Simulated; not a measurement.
# YP (CsCl type): from the first guess to the electronic structure, part 2 of 2

What volume does YP (CsCl type) take, and is it a metal or an insulator at this level? The pressure is brought towards zero step by step, and the electronic structure follows. The cell was built by placing the elements on the sites of a structure type; the runs don't test whether it is the stable form.

DFT PBE, scalar-relativistic, plane waves, PAW.

## (6) A single point with the electronic structure

The input, input.yaml:

```yaml
crystal:
  lattice:
    - [3.4732967967, 0.0, 0.0]
    - [0.0, 3.4732967967, 0.0]
    - [0.0, 0.0, 3.4732967967]
  atoms:
    - { symbol: "Y", position: [0.0, 0.0, 0.0] }
    - { symbol: P, position: [0.5, 0.5, 0.5] }
basis:
  ecutwfc: 420
  ecutrho_ratio: 4
kpoints:
  mp_grid: { grid: [10, 10, 10] }
  band_path:
    path:
      - [[0.0, 0.0, 0.0], [0.0, 0.5, 0.0], [0.5, 0.5, 0.0], [0.0, 0.0, 0.0], [0.5, 0.5, 0.5], [0.0, 0.5, 0.0]]
      - [[0.5, 0.5, 0.5], [0.5, 0.5, 0.0]]
    npoints: 14
hamiltonian:
  xc: pbe
scf:
  occupations: { method: gaussian, width: 0.05 }
  n_extra_bands: 11
output:
  forces: true
  stress: true
  eigenvalues: true
  populations: true
  dos: { projected: true, de: 0.02, nscf_kmesh: { grid: [15, 15, 15] } }
  bader: true
  write_density: true
  write_potential: true
  elf: true
  volumetric_format: npy
```

The run is started by

```
dft run input.yaml --threads 2 --pin off --max-ram 2662MiB --backend cpu --events-out ev --progress --plain --runs-dir out
```

Log:

```text
Warning: RAYON_NUM_THREADS=2 ignored (pool sized by the plan → 2); use --threads N
scf.n_extra_bands = 11 over 8 filled bands (N_el = 16.0): the run solves 19 bands
Engine: dft, aarch64-unknown-linux-gnu
Pseudopotentials: kind: paw
Pseudopotential: Y, paw, valence charge 11, recommended cutoff 420 eV (normal), Y.paw
Pseudopotential: P, paw, valence charge 5, recommended cutoff 420 eV (normal), P.paw
Functional definition: PBE
  parameter kappa = 0.804
  parameter beta = 0.06672455060314922
  exchange = pbe_x(kappa = kappa, mu = beta*pi^2/3)
  correlation = pbe_c(beta = beta)
Crystal: 2 atoms, lattice volume = 41.901 Å³
Basis set: ecut = 420 eV, 799 PW (Γ), exchange–correlation on 48×48×48 points (8 copies of the dense FFT grid, shifted against one another)
Bands: 19, of which v1, the nominal top of the filled ones, is band 8 counted from 1 (7 counted from 0)
Symmetry: 48 space group operations
Space group: Pm-3m (ITA 221), of the structure as read, at distance tolerance 3.5e-5 Å
k-points: 56 of 1000
Non-local potential: Y, projectors of the file, l = 0: 3, l = 1: 2, l = 2: 2, l = 3: 1
Non-local potential: P, projectors of the file, l = 0: 2, l = 1: 2, l = 2: 2
PAW form: soft (Blöchl's): semilocal exchange-correlation on the pseudo side does not see the compensation charge
PAW one-centre angular grid: Y, 590 points (default); XC on 64 Gauss nodes
PAW one-centre angular grid: P, 110 points (default); XC on 64 Gauss nodes
Initial density: superposition of atomic densities (neutral atoms: chi_scale 0, normalization atom), corrected by the library's trained network
Initial wavefunctions: pseudopotential atomic-orbital guess
Functional: x = pbe(κ = 0.804, μ = 0.2195149727645171), c = pbe(β = 0.06672455060314922)
SCF iter   1: F=—  HF=-4606.558006 eV  |F-HF|=—  |Δ(HF+E_count)|=         —  Δρ=4.34e-3  dr2=1.42e-2  ethr=1.77e-3  ⟨swp⟩=6.6  Hψ=5878  notcnv=0  defer=57
preconditioner: auto → none  [metal: Δε(μ)=0.058 eV  Ē_g=11.399 eV  σ=0.050 eV  W_gap=0.45  n_scr=6 (ndim 8)  ℏωp=16.2 eV  f_vac=0.000  D(μ)=1.95/eV (n_scr^D=18)  sad-step TF]
SCF iter   2: F=—  HF=-4606.557648 eV  |F-HF|=—  |Δ(HF+E_count)|=   3.59e-4  Δρ=3.05e-3  dr2=7.85e-3  ethr=8.87e-5  ⟨swp⟩=1.6  Hψ=1599  notcnv=0  defer=134
SCF iter   3: F=—  HF=-4606.556695 eV  |F-HF|=—  |Δ(HF+E_count)|=   9.53e-4  Δρ=8.75e-4  dr2=6.56e-4  ethr=4.91e-5  ⟨swp⟩=1.4  Hψ=901  notcnv=0  defer=134
SCF iter   4: F=—  HF=-4606.556558 eV  |F-HF|=—  |Δ(HF+E_count)|=   1.36e-4  Δρ=2.79e-4  dr2=2.99e-5  ethr=4.10e-6  ⟨swp⟩=1.3  Hψ=910  notcnv=0  defer=134
SCF iter   5: F=—  HF=-4606.556558 eV  |F-HF|=—  |Δ(HF+E_count)|=   4.08e-7  Δρ=9.95e-5  dr2=8.37e-6  ethr=1.87e-7  ⟨swp⟩=2.1  Hψ=1085  notcnv=0  defer=134
SCF iter   6: F=—  HF=-4606.556557 eV  |F-HF|=—  |Δ(HF+E_count)|=   1.47e-6  Δρ=3.82e-5  dr2=1.21e-6  ethr=5.23e-8  ⟨swp⟩=1.1  Hψ=876  notcnv=0  defer=134
SCF iter   7: F=-4606.556556 eV  HF=-4606.556556 eV  |F-HF|=2.79e-8  |Δ(HF+E_count)|=   2.41e-7  Δρ=6.83e-6  dr2=3.81e-8  ethr=6.25e-10  ⟨swp⟩=12.5  Hψ=7123  notcnv=0
SCF 1 converged in 7 iterations: F = -4606.556556 eV  dr2 = 3.81e-8
NSCF: frozen V_eff on 86 k-points
NSCF: frozen V_eff on 120 k-points
SCF converged after 7 iterations
Free energy (F): -4606.556556 eV
Harris-Foulkes:  -4606.556556 eV  (|F-HF|=2.79e-8)
Internal energy: -4606.553975 eV  (E = F + TS)
E sigma→0 (E₀):  -4606.555266 eV
Entropy (-TS):   -0.002581 eV (-1.291 meV/atom)
Fermi energy:    11.139727 eV
--- Per-component energies (eV) ---
  E_band       = -77.078401
  E_kinetic    = 376.457699
  E_local      = -573.558159  (includes V_loc(G=0)·N_el)
  E_nonlocal   = 83.558363
  E_hartree    = 179.490680
  E_xc         = -236.332922
  E_vxc        = -261.880417  (∫ρ·V_xc dr)
  E_paw        = -3394.619915  (= ΣΔE_a)
  E_vpaw       = -60.636397  (= ΣTr[D̂ρ^β])
  E_aug_tail   = 0.000006  (compensation charges beyond the density's cutoff)
  E_ewald      = -1041.549728
  E_smearing   = -0.002581  (= −TS)
  E_closure    = -0.000000  (closes the sum)
  Σ components = -4606.556556   (vs F -4606.556556, Δ=0.00e0)
--- Forces (eV/Å), atoms counted from 1 ---
  atom   1  Y     -0.00000000     0.00000000     0.00000000
  atom   2  P      0.00000000     0.00000000     0.00000000
  max |Σ_I F_I| component: 6.05e-30 eV/Å
--- Stress (GPa, compression-positive) ---
       -0.038151       0.000000       0.000000
        0.000000      -0.038151       0.000000
        0.000000       0.000000      -0.038151
  P = ⅓ Tr σ = -0.0382 GPa (-0.382 kbar)
--- Band table (eV; the first three rows and the last of 56) ---
  k-point 0: bands = ["-31.6347", "-11.4554", "-11.4554", "-11.4554", "-0.0310", "10.3315", "10.3315", "11.3529", "11.3529", "11.3529", "15.1644", "15.1644", "15.1644", "15.3386", "20.8295", "20.8295", "25.6584", "25.6584", "25.6584"]
  k-point 1: bands = ["-31.6315", "-11.5019", "-11.4512", "-11.4512", "0.0871", "9.7028", "10.4125", "11.2203", "11.2203", "11.6801", "15.2110", "15.3228", "15.3228", "15.8696", "20.1803", "21.0979", "24.6969", "24.6969", "26.0354"]
  k-point 2: bands = ["-31.6230", "-11.6212", "-11.4401", "-11.4401", "0.4190", "8.4770", "10.6428", "10.9047", "10.9047", "12.4905", "15.3384", "15.7518", "15.7518", "16.8634", "18.9151", "21.9128", "22.9662", "22.9662", "25.2123"]
  k-point 55: bands = ["-31.5365", "-11.7603", "-11.7603", "-11.7603", "3.0932", "6.9040", "6.9040", "6.9040", "15.3022", "15.3022", "15.3022", "17.1869", "17.1869", "18.4138", "18.4138", "18.4138", "22.1366", "27.7631", "27.7631"]
--- Löwdin populations: 2 sites ---
  site symbol       q [e]
     0      Y     10.5085
     1      P      5.4242
  spilling = 0.004201 (of n_electrons = 16.000000)
--- Bader charges: 2 sites ---
  site symbol  charge [e]  shift [e]
     0      Y      1.6418     0.0000
     1      P     -1.6418     0.0000
  estimated error of the sums over rays = 2.6e-4 e
```

Wall time 6.3 s (2 threads of Arm Neoverse V2, shared host); peak memory 0.32 GiB.

Read off: volume 20.951 Å³/atom, pressure -0.04 GPa, a metal on this mesh.

From the band file, the three levels under and over the Fermi level at the path's corners (eV, zero at the Fermi level):

```csv
point,filled,empty
Γ,-11.17 -0.81 -0.81,0.21 0.21 0.21
X,-5.27 -0.92 -0.92,0.31 4.58 5.13
M,-3.00 -3.00 -0.60,1.20 2.05 2.05
R,-4.24 -4.24 -4.24,4.16 4.16 4.16
```

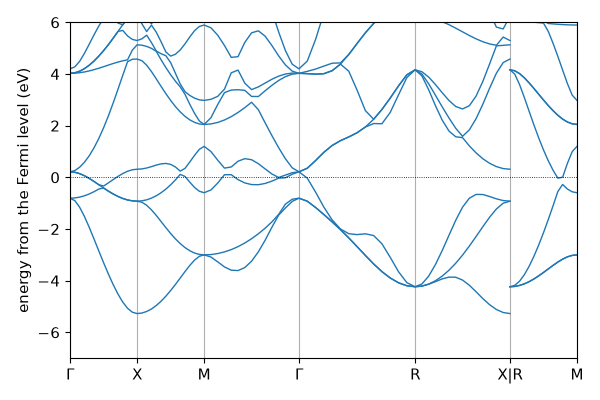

Bands along the path. Levels are joined in order of energy over 14 intervals a leg, so crossings can look like kinks. Deeper bands lie below the window.

The density of states, summed over windows 1 eV wide (Fermi level at zero):

```csv
from,to,total,Y 4d,P 3p
-7,-6,0.00,0.00,0.00
-6,-5,0.02,0.00,0.01
-5,-4,0.48,0.11,0.29
-4,-3,1.75,0.47,1.11
-3,-2,1.21,0.32,0.82
-2,-1,1.06,0.31,0.65
-1,0,1.43,0.44,0.90
0,1,1.47,1.15,0.23
1,2,0.69,0.53,0.06
2,3,2.11,1.63,0.12
3,4,1.67,1.16,0.12
4,5,1.58,1.07,0.28
5,6,1.99,1.23,0.48
```

Below -7 eV the file holds 1.7 more states, down to its end at -10 eV.

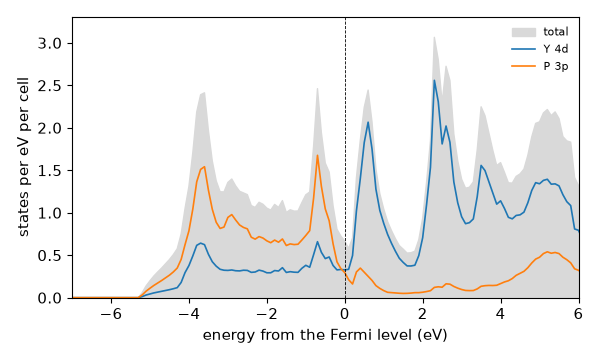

Total and projected density of states, in bins of 0.1 eV; the range shown is -7 to 6 eV.

The projection uses the shells of the potentials' files: it has no valence p orbitals on Y, so such weight is missing from the shares.

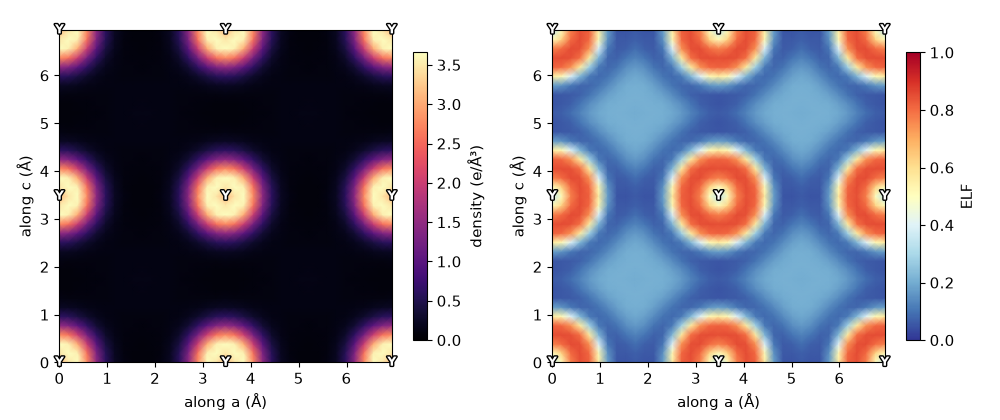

Density (left) and ELF (right) in a lattice plane of the grid's cell (edges 3.47 and 3.47 Å, at 0.000 of the third edge), which holds Y. Only atoms in the plane are labelled. Both are smooth fields of the valence electrons: close to the nuclei they are not physical.

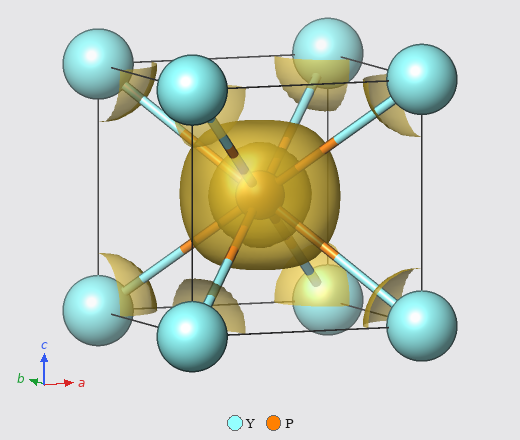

Surface of ELF = 0.78, drawn in one cell.

The highest ELF values outside the cores: 0.84 in the shell around P, 0.9 Å from P.

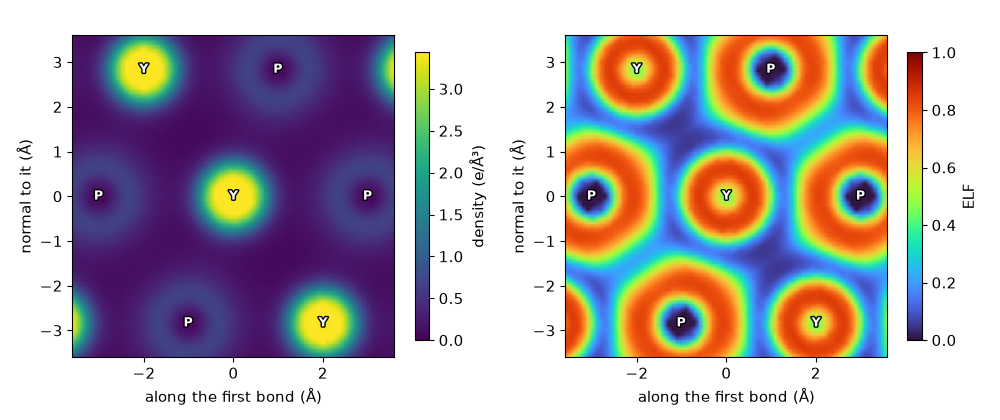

Density and ELF in the plane through atom 1 (Y) and two of its nearest P neighbours; the density scale stops at 3.44 e/Å³.

## (7) Outcome

The summary covers parts 1 to 2. Changes of volume or cell count from the first structure of part 1.

| quantity | value |
| --- | --- |
| space group | Pm-3m (No. 221) |
| conventional cell | a = 3.473 Å, b = 3.473 Å, c = 3.473 Å, α = 90.00°, β = 90.00°, γ = 90.00° |
| volume | 20.951 Å³/atom |
| pressure | -0.04 GPa |
| gap | none (metal) |
| states at the Fermi level | about 1.2 (mean within 0.5 eV; 0.64 at the level itself) per eV per cell |
| Bader charges | Y +1.64; P -1.64 e |
| highest ELF outside the cores | 0.84, about 0.9 Å from P |

From the first run shown, the volume went from 19.74 to 20.95 Å³/atom (+6.2 %) in 3 runs, where the pressure is zero within 0.04 GPa. It comes out metallic; the largest share of the states at the Fermi level is Y 4d (53 % of the projected weight, then P 3p with 42 %). Y gives up the most charge, +1.64 e by Bader's partition. A separate test found that a distortion of this cell lowers its energy, so it is no minimum.
